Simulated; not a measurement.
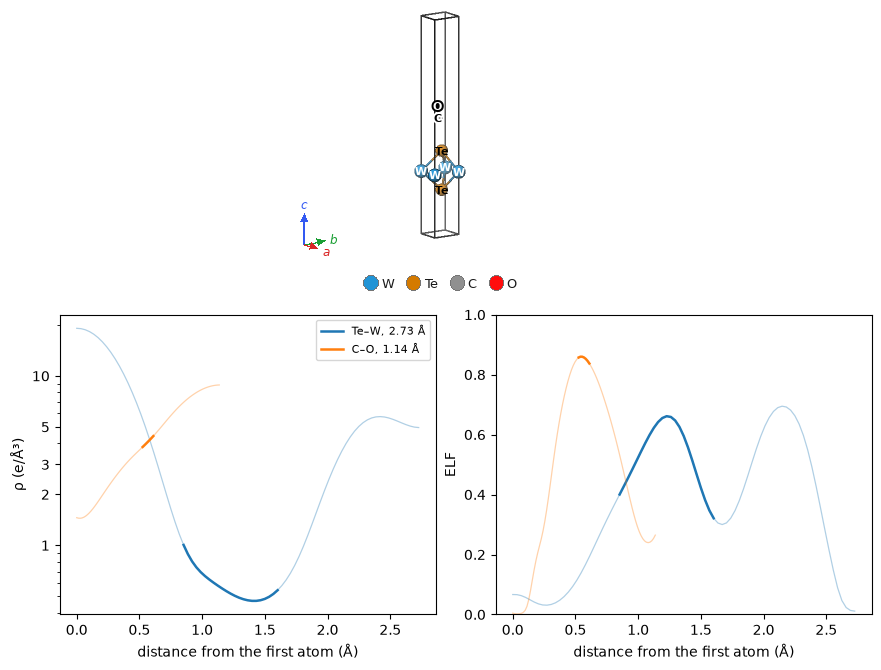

Figure. Te$_{2}$WCO (slab). Valence electron density and ELF along straight lines between neighbouring atoms. Thin, pale parts lie inside the atomic spheres. The structure is drawn too.

A point of a scan over the structure, not its minimum; PAW files of the earlier set (soft_1).

Method: DFT PBE+D3(BJ), scalar-relativistic, plane waves, PAW.

The density is the valence pseudo-density of a PAW calculation; it isn't the true density close to the nuclei.

```
CELL_PARAMETERS angstrom
3.50984 0.00000 0.00000
-1.75492 3.03961 0.00000
0.00000 0.00000 20.29821
ATOMIC_POSITIONS crystal
W 0.00000 0.00000 0.28693
Te 0.33333 0.66667 0.37679
Te 0.33333 0.66667 0.19706
C 0.66667 0.33333 0.53761
O 0.66667 0.33333 0.59360
```

> What can be read from the curves?

Te–W (2.73 Å): ρ at the midpoint is about 0.47 e/Å³; the ELF is about 0.60 at the midpoint.
C–O (1.14 Å): ρ is about 4.1 e/Å³ halfway; the ELF peaks at about 0.85 between the atoms (inside overlapping PAW spheres, so only a guide) (a short, multiple covalent bond).

The PBE+D3(BJ) relaxation behind this (5 atoms in its input) needed 99 s (wall time) on one thread of Arm Neoverse V2, with a peak memory of 0.44 GiB. The host was shared, so the time is rough. The program was a development build.
